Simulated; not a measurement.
BH$_{2}$Cl$_{3}$: several calculations on one system

## 1. Relaxation

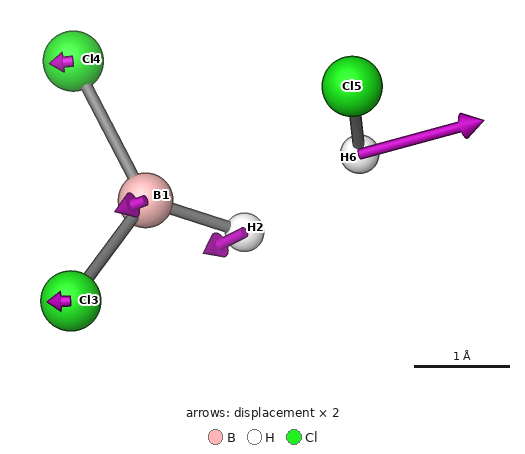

A relaxation of BH₂Cl₃. The starting structure is drawn; purple arrows show the displacements, magnified 2 times. The two geometries are superimposed by the best rigid fit.

The picture is a ball-and-stick view, seen from a free direction.

The run was meant to prepare an end point of a later path (reaction) calculation, from a guessed geometry; whether the relaxed structure still is that end point isn't judged here.

These are results of RKS B3LYP-D4/def2-SVP, not measurements.

Input
```yaml
crystal:
  periodic: [false, false, false]
  atoms:
    - { symbol: B, position_ang: [0.005314, 0.243091, -0.066268] }
    - { symbol: H, position_ang: [0.016916, 0.380941, 1.120135] }
    - { symbol: Cl, position_ang: [1.518477, 0.257169, -0.934937] }
    - { symbol: Cl, position_ang: [-1.527887, 0.174585, -0.897972] }
    - { symbol: Cl, position_ang: [0.090031, -2.586927, 1.106783] }
    - { symbol: H, position_ang: [0.026049, -1.39256, 1.691959] }
basis:
  gaussian: { orbitals: def2-SVP }
hamiltonian:
  xc: b3lyp
  dispersion: d4
relax:
  f_tol: 0.03
  max_steps: 50
```

Run as
```bash
dft run input.yaml --threads 1 --pin off --max-ram 2048MiB --backend cpu --events-out ev --progress --plain --runs-dir out
```

Q: Atoms of which element are displaced furthest, and by how much?

A: Hydrogen: up to 0.73 Å, against 0.20 Å for boron.

Q: What happened in the run?

A: H6 moves most after the best rigid fit: 0.73 Å. By element the largest moves are H 0.73 Å, B 0.20 Å, Cl 0.13 Å. Some distances before and after: Cl5–H6 1.332 → 1.290 Å. The energy falls by 1.88 kcal/mol in 13 accepted moves (16 points after the start). The largest force component goes from 1.1 to 0.018 eV/Å. The line search rejected the trial steps at points 8, 10, 11 of the run, counted from 0. The forces were under the threshold at step 9 (counted from 0), but the run went on from there. The run took 42 s on 1 thread of Arm Neoverse V2, with other jobs on the host, peak memory 0.17 GiB.

## 2. Relaxation

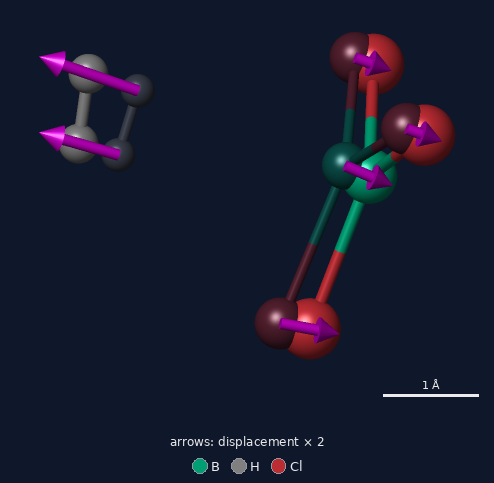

This is a relaxation of BH2Cl3. The starting structure is drawn faded, the final one solid; purple arrows show the displacements, magnified 2 times. The two geometries are superimposed by the best rigid fit.

A ball-and-stick model, seen at a tilt.

The run was meant to prepare an end point of a later path (reaction) calculation, from a guessed geometry; whether the relaxed structure still is that end point isn't judged here.

Computed with RKS B3LYP-D4/def2-SVP. (no spin polarisation; force threshold 0.03 eV/Å; at most 50 steps)

**Atoms of which element are displaced furthest, and by how much?**

Hydrogen: up to 0.57 Å, against 0.33 Å for chlorine.

**Describe the change and its energy.**

After 6 geometry steps the energy has fallen by 0.229 eV. The largest force component goes from 1.8 to 0.0016 eV/Å. An H atom moves most after the best rigid fit: 0.57 Å. By element the largest moves are H 0.57 Å, Cl 0.33 Å, B 0.28 Å. Near-neighbour distances that change, for instance: B–Cl 1.818 → 1.751 Å, H–H 0.717 → 0.760 Å, B–Cl 1.742 → 1.750 Å. The run took 18 s on 1 thread of Arm Neoverse V2, on a shared host, peak memory 0.15 GiB.

Limits of the set-up: the start holds two separate molecules, 2.4 Å apart at their closest, whose relative position is a soft coordinate.

## 3. Path

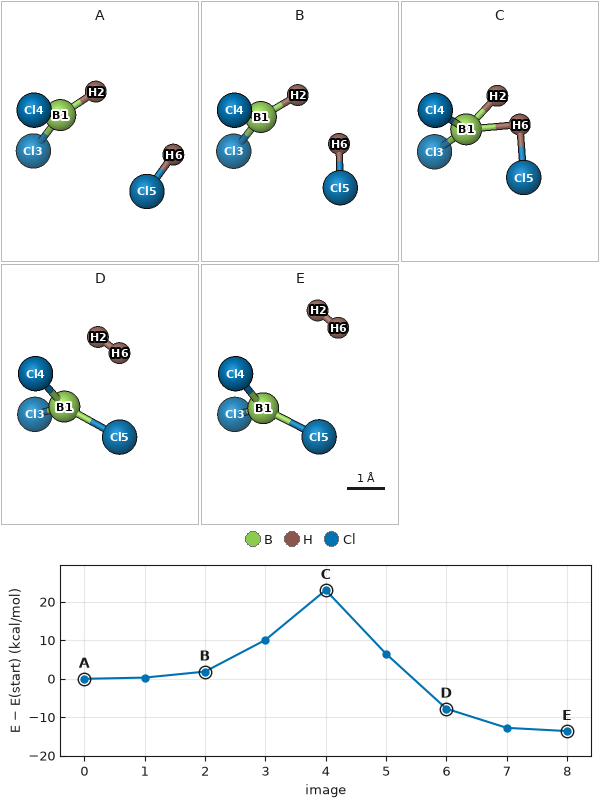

NEB run on BH2Cl3, made up at the start of BHCl2 and HCl. Images are numbered from 0 (start) to 8 (end). Frames A to E are images 0, 2, 4, 6, 8. A ball-and-stick model, seen from a free direction.

Computed with RKS B3LYP-D4/def2-SVP.

Input
```yaml
crystal:
  periodic: [false, false, false]
  atoms:
    - { symbol: B, position_ang: [0.001525, 0.408986, -0.175125] }
    - { symbol: H, position_ang: [0.01145, 0.647377, 0.998294] }
    - { symbol: Cl, position_ang: [1.512138, 0.327435, -1.04878] }
    - { symbol: Cl, position_ang: [-1.526278, 0.246755, -1.007] }
    - { symbol: Cl, position_ang: [0.095069, -2.615544, 1.077705] }
    - { symbol: H, position_ang: [0.034996, -1.93871, 2.174606] }
basis:
  gaussian: { orbitals: def2-SVP }
hamiltonian:
  xc: b3lyp
  dispersion: d4
neb:
  order_check: false
  images: 7
  f_tol: 0.05
  max_iterations: 60
  final_atoms:
    - { symbol: B, position_ang: [0.02421828, -0.68793981, -0.70214071] }
    - { symbol: H, position_ang: [6.099e-05, 0.2952888, 2.39503923] }
    - { symbol: Cl, position_ang: [1.51537397, 0.19090565, -0.95832201] }
    - { symbol: Cl, position_ang: [-1.51468514, 0.10973992, -0.94111738] }
    - { symbol: Cl, position_ang: [0.07203342, -2.36861352, -0.21211726] }
    - { symbol: H, position_ang: [0.03189848, -0.46308205, 2.43835813] }
  initial_path:
    images:
      - { positions_ang: [[0.001525, 0.408986, -0.175125], [0.01145, 0.647377, 0.998294], [1.512138, 0.327435, -1.04878], [-1.526278, 0.246755, -1.007], [0.095069, -2.615544, 1.077705], [0.034996, -1.93871, 2.174606]] }
      - { positions_ang: [[0.00051247, 0.30943922, -0.12725006], [0.0086832, 0.47547401, 1.13760204], [1.53572945, 0.25756679, -1.01557143], [-1.54847506, 0.19388473, -0.98281997], [0.09555214, -2.47617693, 0.96554482], [0.03689779, -1.68388883, 2.04219459]] }
      - { positions_ang: [[-0.00050006, 0.20989245, -0.07937512], [0.0059164, 0.30357103, 1.27691009], [1.5593209, 0.18769857, -0.98236285], [-1.57067211, 0.14101446, -0.95863994], [0.09603528, -2.33680985, 0.85338464], [0.03879958, -1.42906766, 1.90978318]] }
      - { positions_ang: [[-0.00151259, 0.11034567, -0.03150018], [0.0031496, 0.13166804, 1.41621813], [1.58291236, 0.11783036, -0.94915428], [-1.59286917, 0.08814419, -0.93445991], [0.09651843, -2.19744278, 0.74122447], [0.04070137, -1.17424648, 1.77737177]] }
      - { positions_ang: [[-0.00252512, 0.0107989, 0.01637475], [0.0003828, -0.04023495, 1.55552617], [1.60650381, 0.04796214, -0.9159457], [-1.61506622, 0.03527392, -0.91027988], [0.09700157, -2.05807571, 0.62906429], [0.04260316, -0.91942531, 1.64496037]] }
      - { positions_ang: [[0.00416073, -0.16388578, -0.16325411], [0.00030235, 0.04364599, 1.76540444], [1.58372135, 0.08369802, -0.92653978], [-1.58997095, 0.05389042, -0.91798926], [0.09075953, -2.13571016, 0.4187689], [0.03992699, -0.80533949, 1.84330981]] }
      - { positions_ang: [[0.01084658, -0.33857046, -0.34288298], [0.00022189, 0.12752693, 1.9752827], [1.56093889, 0.1194339, -0.93713385], [-1.56487568, 0.07250692, -0.92569863], [0.0845175, -2.21334461, 0.20847352], [0.03725082, -0.69125368, 2.04165925]] }
      - { positions_ang: [[0.01753243, -0.51325513, -0.52251184], [0.00014144, 0.21140787, 2.18516096], [1.53815643, 0.15516977, -0.94772793], [-1.53978041, 0.09112342, -0.93340801], [0.07827546, -2.29097907, -0.00182187], [0.03457465, -0.57716786, 2.24000869]] }
      - { positions_ang: [[0.02421828, -0.68793981, -0.70214071], [6.099e-05, 0.2952888, 2.39503923], [1.51537397, 0.19090565, -0.95832201], [-1.51468514, 0.10973992, -0.94111738], [0.07203342, -2.36861352, -0.21211726], [0.03189848, -0.46308205, 2.43835813]] }
```

Run as
```bash
dft run input.yaml --threads 1 --pin off --max-ram 2048MiB --backend cpu --events-out ev --progress --plain --runs-dir out
```

> What happens along the path, and what is the barrier?

Breaking: B1–H2 (1.20 → 1.31 at the top → 3.25 Å), Cl5–H6 (1.29 → 1.57 at the top → 3.26 Å). Forming: B1–Cl5 (3.28 → 2.12 at the top → 1.75 Å), H2–H6 (2.84 → 1.05 at the top → 0.76 Å). The energy climbs by 23.0 kcal/mol to image 4 and then falls by 36.6 kcal/mol, so the end point sits at −13.6 kcal/mol. The band converged in 26 iterations, with a climbing image at the top. At the top, the vibrational analysis gives one imaginary mode (892i cm⁻¹), as a transition state must have.

Limits of the set-up: the start holds two separate molecules, 2.8 Å apart at their closest, whose relative position is a soft coordinate.
